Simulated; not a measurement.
**Run report: C$_{6}$Si, geometry relaxation**

The run: geometry relaxation of C$_{6}$Si. Method and program: RKS LDA/def2-SVP.

Figures and captions count atoms from 1; the log counts them from 0 in places.

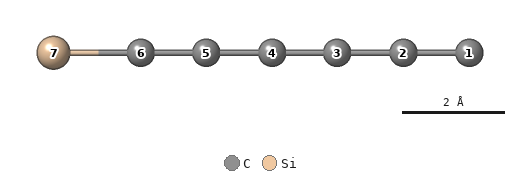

*The structure as given in the input (ball-and-stick view, seen at a tilt; atoms are numbered from 1 in the order of the input).*

### The input
```yaml
crystal:
  periodic: [false, false, false]
  atoms:
    - { symbol: C, position_ang: [0.0, 0.0, -3.95713544] }
    - { symbol: C, position_ang: [0.0, 0.0, -2.65661458] }
    - { symbol: C, position_ang: [0.0, 0.0, -1.34597744] }
    - { symbol: C, position_ang: [0.0, 0.0, -0.06441003] }
    - { symbol: C, position_ang: [0.0, 0.0, 1.23865954] }
    - { symbol: C, position_ang: [0.0, 0.0, 2.53052528] }
    - { symbol: Si, position_ang: [0.0, 0.0, 4.25495266] }
basis:
  gaussian: { orbitals: def2-SVP }
hamiltonian:
  xc: lda
relax:
  f_tol: 0.002
  max_steps: 150
```

Launched with:
```bash
dft run input.yaml --threads 4 --pin off --max-ram 10240MiB --backend cpu --events-out ev --progress --plain --runs-dir out
```

### What the program printed
```
The last accepted step is kept in [file] (removed where the run ends without a failure and the disk answers)
Engine: dft, x86_64-unknown-linux-gnu
Functional definition: SPW92
  exchange = slater_x
  correlation = pw_c
1144 factors; their error is unknown
mean field evaluation 1: about -13982.7421 eV, gradient 5.8e1 eV
mean field evaluation 2: about -13727.3676 eV, gradient 2.0e2 eV
mean field evaluation 4: about -13983.4129 eV, gradient 5.1e1 eV
mean field evaluation 8: about -13995.5986 eV, gradient 4.9e0 eV
mean field evaluation 16: about -13995.6087 eV, gradient 1.9e-2 eV
mean field -13995.60866210 eV, -514.3291317678 hartree, gradient 5.3e-5 eV, S^2 0.000000; 0 other end points of the search recorded, 0 dependent functions left out
the calculation of the forces begins
reference -13995.60868994 eV, -514.3291327912 hartree; 25, 25 occupied and 77, 77 virtual orbitals, 1144 factors
relax step   1: F+E_penalty+E_count = -13995.60866210 eV  Δ(F+E_penalty+E_count) = +0.000e0 eV  max|allowed force component| = 5.327e-1 eV/Å  Δτ_max = 0.0000 Å  (35 SCF iters, accepted)
these checks for a lower state are left out or cut short: starts, cluster_reference, orbital_swaps, neighbouring_geometries, increment
1144 factors; their error is unknown
mean field -13995.61798658 eV, -514.3294744363 hartree, gradient 1.9e-5 eV, S^2 0.000000; 0 other end points of the search recorded, 0 dependent functions left out
the calculation of the forces begins
reference -13995.61801441 eV, -514.3294754588 hartree; 25, 25 occupied and 77, 77 virtual orbitals, 1144 factors
relax step   2: F+E_penalty+E_count = -13995.61798658 eV  Δ(F+E_penalty+E_count) = -9.324e-3 eV  max|allowed force component| = 1.560e-1 eV/Å  Δτ_max = 0.0175 Å  (36 SCF iters, accepted)
these checks for a lower state are left out or cut short: starts, cluster_reference, orbital_swaps, neighbouring_geometries, increment
1144 factors; their error is unknown
mean field evaluation 32: about -13995.6768 eV, gradient 3.4e-1 eV
mean field -13995.61850266 eV, -514.3294934020 hartree, gradient 2.0e-5 eV, S^2 0.000000; 0 other end points of the search recorded, 0 dependent functions left out
the calculation of the forces begins
reference -13995.61853049 eV, -514.3294944244 hartree; 25, 25 occupied and 77, 77 virtual orbitals, 1144 factors
relax step   3: F+E_penalty+E_count = -13995.61850266 eV  Δ(F+E_penalty+E_count) = -5.161e-4 eV  max|allowed force component| = 2.882e-2 eV/Å  Δτ_max = 0.0054 Å  (37 SCF iters, accepted)
these checks for a lower state are left out or cut short: starts, cluster_reference, orbital_swaps, neighbouring_geometries, increment
1144 factors; their error is unknown
mean field -13995.61850909 eV, -514.3294936381 hartree, gradient 2.4e-5 eV, S^2 0.000000; 0 other end points of the search recorded, 0 dependent functions left out
the calculation of the forces begins
reference -13995.61853691 eV, -514.3294946606 hartree; 25, 25 occupied and 77, 77 virtual orbitals, 1144 factors
relax step   4: F+E_penalty+E_count = -13995.61850909 eV  Δ(F+E_penalty+E_count) = -6.426e-6 eV  max|allowed force component| = 1.257e-3 eV/Å  Δτ_max = 0.0003 Å  (24 SCF iters, accepted)
1144 factors; their error is unknown
mean field evaluation 64: about -13995.6185 eV, gradient 2.0e-3 eV
```

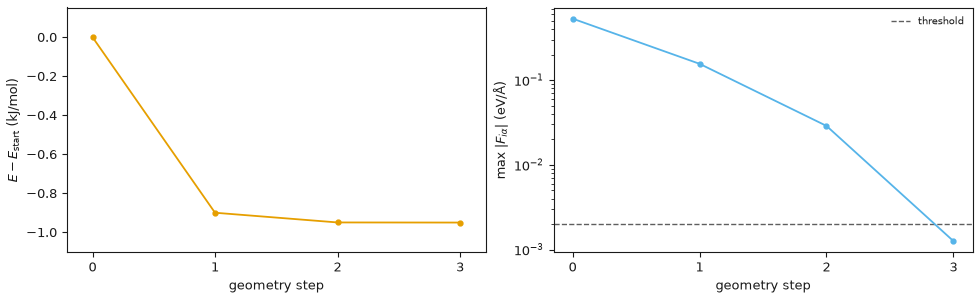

*Progress of the relaxation, step by step (the first geometry is step 0 here and step 1 in the log).*

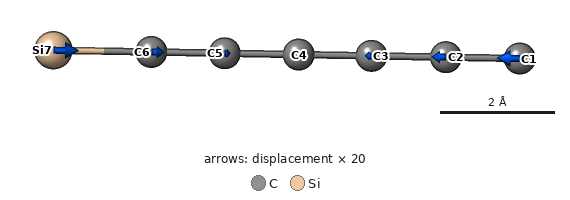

*The starting structure with the displacements as blue arrows, magnified 20 times (ball-and-stick view, seen at a tilt). The two geometries are laid on each other by the best rigid fit.*

After 3 geometry steps the energy has fallen by 0.95 kJ/mol. The largest force component goes from 0.53 to 0.0013 eV/Å. Si7 moves most after the best rigid fit: 0.023 Å. By element the largest moves are Si 0.023 Å, C 0.021 Å. Distances before and after: C6–Si7 1.724 → 1.713 Å, C1–C2 1.301 → 1.293 Å, C2–C3 1.311 → 1.304 Å, C5–C6 1.292 → 1.285 Å. (Atoms are counted from 1 in the order of the input.)

```
mean field -13995.61850909 eV, -514.3294936381 hartree, gradient 2.4e-5 eV, S^2 0.000000; 4 other end points of the search recorded, 0 dependent functions left out
the calculation of the forces begins
reference -13995.61853691 eV, -514.3294946606 hartree; 25, 25 occupied and 77, 77 virtual orbitals, 1144 factors
Total energy: -13995.61853691 eV, -514.3294946606 hartree
Atom 0 at     0.000000     0.000000    -3.936400 Å, force    -0.000000    -0.000000    -0.000041 eV/Å
Atom 1 at     0.000000     0.000000    -2.643719 Å, force     0.000000     0.000000     0.000624 eV/Å
Atom 2 at    -0.000000    -0.000000    -1.339997 Å, force    -0.000000     0.000000    -0.000776 eV/Å
Atom 3 at    -0.000000    -0.000000    -0.063860 Å, force     0.000000     0.000000     0.001138 eV/Å
Atom 4 at    -0.000000    -0.000000     1.233290 Å, force     0.000000    -0.000000    -0.001257 eV/Å
Atom 5 at    -0.000000    -0.000000     2.518625 Å, force     0.000000    -0.000000    -0.000038 eV/Å
Atom 6 at     0.000000     0.000000     4.232062 Å, force    -0.000000     0.000000     0.000350 eV/Å
Dipole moment:    -0.000000    -0.000000     1.503954 e Å
```

### Trajectory as extended XYZ (Å, eV, eV/Å), 4 frames, from step=1 to step=4
```
7
Properties=species:S:1:pos:R:3:forces:R:3 step=1 energy=-13995.60866
C     0.0000    0.0000   -3.9571    0.0000   0.0000   0.5327
C     0.0000    0.0000   -2.6566    0.0000   0.0000  -0.0487
C     0.0000    0.0000   -1.3460    0.0000   0.0000  -0.0468
C     0.0000    0.0000   -0.0644    0.0000   0.0000  -0.0047
C     0.0000    0.0000    1.2387    0.0000   0.0000   0.0672
C     0.0000    0.0000    2.5305    0.0000   0.0000  -0.1508
Si    0.0000    0.0000    4.2550    0.0000   0.0000  -0.3489
7
Properties=species:S:1:pos:R:3:forces:R:3 step=2 energy=-13995.61799
C     0.0000    0.0000   -3.9397    0.0000   0.0000   0.0942
C     0.0000    0.0000   -2.6457    0.0000   0.0000  -0.0286
C     0.0000    0.0000   -1.3410    0.0000   0.0000  -0.0256
C     0.0000    0.0000   -0.0644    0.0000   0.0000   0.0070
C     0.0000    0.0000    1.2335    0.0000   0.0000   0.0097
C     0.0000    0.0000    2.5194    0.0000   0.0000   0.0992
Si    0.0000    0.0000    4.2378    0.0000   0.0000  -0.1560
7
Properties=species:S:1:pos:R:3:forces:R:3 step=3 energy=-13995.61850
C     0.0000    0.0000   -3.9363    0.0000   0.0000  -0.0070
C     0.0000    0.0000   -2.6437    0.0000   0.0000   0.0040
C     0.0000    0.0000   -1.3400    0.0000   0.0000  -0.0006
C     0.0000    0.0000   -0.0640    0.0000   0.0000   0.0060
C     0.0000    0.0000    1.2332    0.0000   0.0000  -0.0140
C     0.0000    0.0000    2.5184    0.0000   0.0000   0.0288
Si    0.0000    0.0000    4.2324    0.0000   0.0000  -0.0172
7
Properties=species:S:1:pos:R:3:forces:R:3 step=4 energy=-13995.61851
C     0.0000    0.0000   -3.9364    0.0000   0.0000   0.0000
C     0.0000    0.0000   -2.6437    0.0000   0.0000   0.0006
C     0.0000    0.0000   -1.3400    0.0000   0.0000  -0.0008
C     0.0000    0.0000   -0.0639    0.0000   0.0000   0.0011
C     0.0000    0.0000    1.2333    0.0000   0.0000  -0.0013
C     0.0000    0.0000    2.5186    0.0000   0.0000   0.0000
Si    0.0000    0.0000    4.2321    0.0000   0.0000   0.0003
```

### Key numbers

- outcome: converged
- total energy: −13995.6185 eV
- SCF solution under orbital rotations: stable
- largest force (length of the vector) at the end: 0.001 eV/Å
- hardware: 4 threads of Intel Xeon @ 2.50GHz (Skylake/Cascade Lake), 189 GiB of memory available, shared host
- wall time: 6 s (CPU time 18 s)
- peak memory: 0.2 GiB
